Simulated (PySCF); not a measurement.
**BSiH$_{3}$ClF: frequency calculation**

System: BSiH$_{3}$ClF, SMILES FB[SiH2]Cl.
Method: HF/pcseg-0, RHF (PySCF 2.14.0).

The geometry was optimised with HF/pcseg-0 symmetrised.

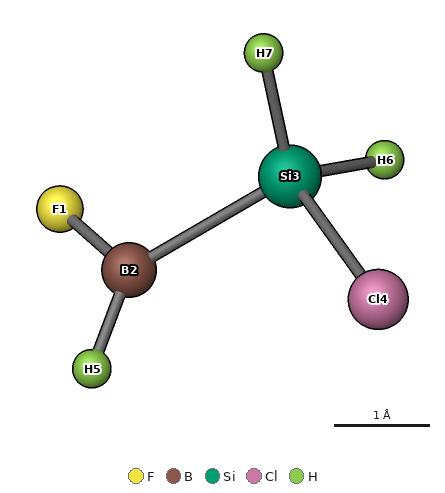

**Figure 1.** The structure as given in the input (ball-and-stick view, seen at a tilt; atoms are numbered from 1 in the order of the input).

The input (calc.py):
```python
import numpy
from pyscf import gto, scf, symm
from pyscf.hessian import thermo

mol = gto.Mole()
mol.atom = '''
F    0.417906  -1.984322   1.857386
B    0.001100  -1.463775   0.658748
Si   0.294694   0.557008   0.432876
Cl  -0.479718   1.065092  -1.588542
H   -0.480219  -2.197108  -0.127224
H   -0.459791   1.368024   1.401783
H    1.713286   0.947448   0.463559
'''
mol.max_memory = 1860
mol.basis = 'pcseg-0'
mol.verbose = 3
mol.spin = 0
mol.build()

mf = scf.RHF(mol)
mf.kernel()

e_final = mf.e_tot
print(f'total energy: {e_final:.8f} hartree')
hess = mf.Hessian().kernel()
modes = thermo.harmonic_analysis(mol, hess)
print('frequencies (1/cm)', numpy.round(modes['freq_wavenumber'], 1))
symm.geom.TOLERANCE = 1e-3  # for the symmetry number
th = thermo.thermo(mf, modes['freq_au'], 500, 101325)
thermo.dump_thermo(mol, th)
```

Machine: 1 thread of Arm Neoverse V2, 24 GiB of memory available, shared host.

Run as:
```bash
OMP_NUM_THREADS=1 python calc.py
```

The program's output:
```
converged SCF energy = -873.031220012318
total energy: -873.03122001 hartree
frequencies (1/cm) [  44.8  115.8  265.3  405.9  474.3  609.7  684.1  831.2  870.2  951.5
 1148.9 1347.  2250.  2255.3 2880.8]
temperature 500.0000 [K]
pressure 101325.00 [Pa]
Rotational constants [GHz] 13.44500 1.66044 1.50353
Symmetry number 1
Zero-point energy (ZPE) 0.03448 [Eh]   90525.323 [J/mol]
                           tot       elec      trans        rot        vib
Entropy [J/mol/K]       380.355      0.000    176.465    118.004     85.886
Cv [J/mol/K]             98.969      0.000     12.472     12.472     74.025
Cp [J/mol/K]            107.283      0.000     20.786     12.472     74.025
Internal energy [J/mol]                      6235.845   6235.845 111357.053
Internal energy [Eh]   -872.98406  -873.03122
Enthalpy [J/mol]                            10393.075   6235.845 111357.053
Enthalpy [Eh]          -872.98247
Gibbs free energy [J/mol]                  -77839.561 -52766.021  68414.126
Gibbs free energy [Eh] -873.05491
```

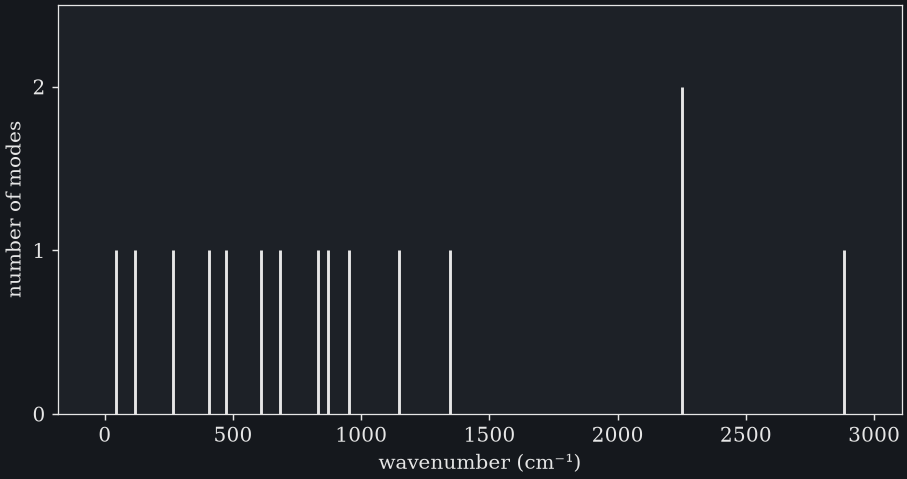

**Figure 2.** Harmonic vibrational wavenumbers from the force constants; neighbouring modes closer than 13 cm⁻¹ are counted in one stick. 15 modes from 45 to 2881 cm⁻¹, none imaginary.

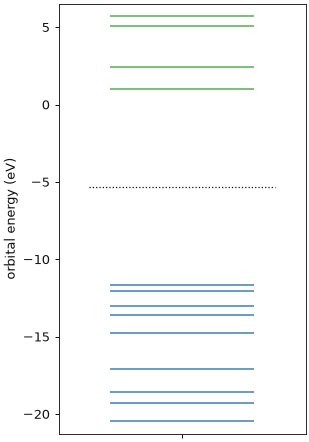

**Figure 3.** Orbital energies near the frontier; the dotted line parts filled from empty levels, and levels within 0.02 eV of each other stand side by side. Highest filled −11.66 eV, lowest empty 1.02 eV, 12.68 eV apart.

Key numbers:

```json
{"quantity": "outcome", "value": "converged"}
{"quantity": "total energy", "value": "−873.031220 hartree"}
{"quantity": "basis functions", "value": "50"}
{"quantity": "HOMO", "value": "−11.66 eV"}
{"quantity": "LUMO", "value": "1.02 eV"}
{"quantity": "zero-point energy", "value": "0.034479 hartree"}
{"quantity": "dipole moment", "value": "2.28 D"}
{"quantity": "wavenumbers, lowest and highest", "value": "45 and 2881 cm⁻¹"}
{"quantity": "wall time", "value": "5.7 s"}
{"quantity": "peak memory", "value": "0.13 GiB"}
```
